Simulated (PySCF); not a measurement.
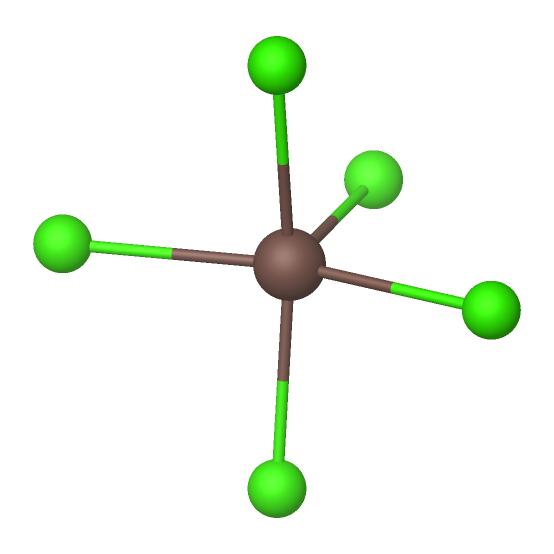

Rendered structure (ball-and-stick style). Every bond is drawn as one stick, whatever its order. Colours: astatine brown, chlorine green.

Describe the molecule.

The molecule is AtCl5. This geometry has C4v symmetry. Coordination: 1 At square pyramidal.

The parts below concern this one geometry. Atoms keep their numbers from picture to picture. Computed geometry: B3LYP/def2-SVP with core potentials optimisation.

**Shape**

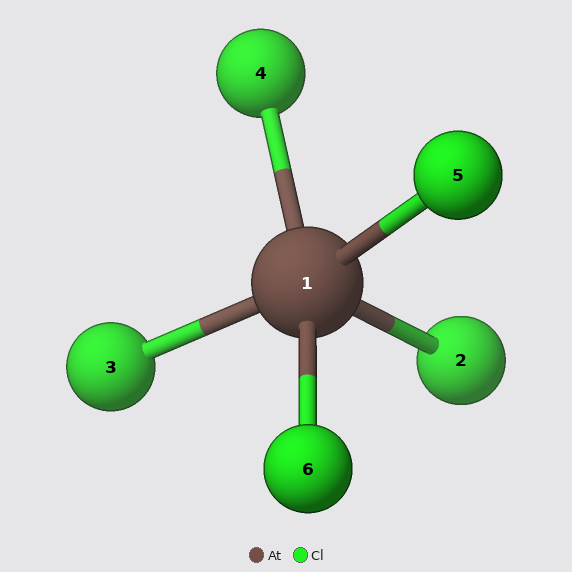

Atoms carry their numbers in the input.

Which atoms are bonded, and how long are the bonds?

| bond | length (Å) |
| --- | --- |
| At1–Cl2 | 2.531 |
| At1–Cl3 | 2.557 |
| At1–Cl4 | 2.557 |
| At1–Cl5 | 2.557 |
| At1–Cl6 | 2.557 |

**Electronic properties**

Method: RKS-based B3LYP, At def2-SVP with ECP60, Cl def2-SVP; scalar-relativistic core potentials; density fitting (PySCF 2.14.0).

Computed properties:

- dipole moment: 0.04 D
- HOMO energy (Kohn–Sham orbital): −8.64 eV
- LUMO energy (Kohn–Sham orbital): −5.82 eV
- HOMO–LUMO gap: 2.82 eV
- mean static polarisability: 116.0 bohr³
- harmonic zero-point energy: 12.4 kJ/mol

The run warned: a mode under 25 cm-1 is near the numerical noise.

**Vibrations**

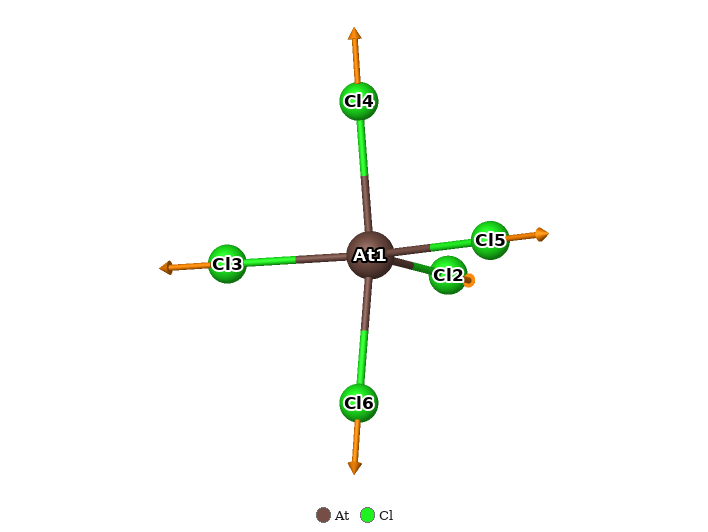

The arrows show one normal mode. Harmonic vibrations computed with RKS-based B3LYP, At def2-SVP with ECP60, Cl def2-SVP; scalar-relativistic core potentials; density fitting (PySCF 2.14.0) at a stationary point of the same level.

> What kind of motion is it?

Mostly in-phase stretching of 5 At–Cl bonds.

> Estimate its harmonic wavenumber.

296 cm⁻¹, symmetry a1 in C4v, infrared intensity 0.2 km/mol; it is mode 10 of 12 counted from the lowest.

The run warned: a mode under 25 cm-1 is near the numerical noise.

**Charges**

The questions are on Mulliken charges. Method: RKS-based B3LYP, At def2-SVP with ECP60, Cl def2-SVP; scalar-relativistic core potentials; density fitting (PySCF 2.14.0).

Give the Mulliken charges atom by atom.

```json
{"atom": "At1", "value (e)": "1.20"}
{"atom": "Cl2", "value (e)": "−0.16"}
{"atom": "Cl3", "value (e)": "−0.26"}
{"atom": "Cl4", "value (e)": "−0.26"}
{"atom": "Cl5", "value (e)": "−0.26"}
{"atom": "Cl6", "value (e)": "−0.26"}
```

The run warned: a mode under 25 cm-1 is near the numerical noise.

Mulliken values depend strongly on the basis set and can even reverse the polarity of a bond. Its softest mode lies under 30 cm⁻¹, so another, bent or twisted shape can't be ruled out.

Run time: the PySCF run behind this (6 atoms in its input) needed 44 s (wall time) on 4 threads (processor not recorded).
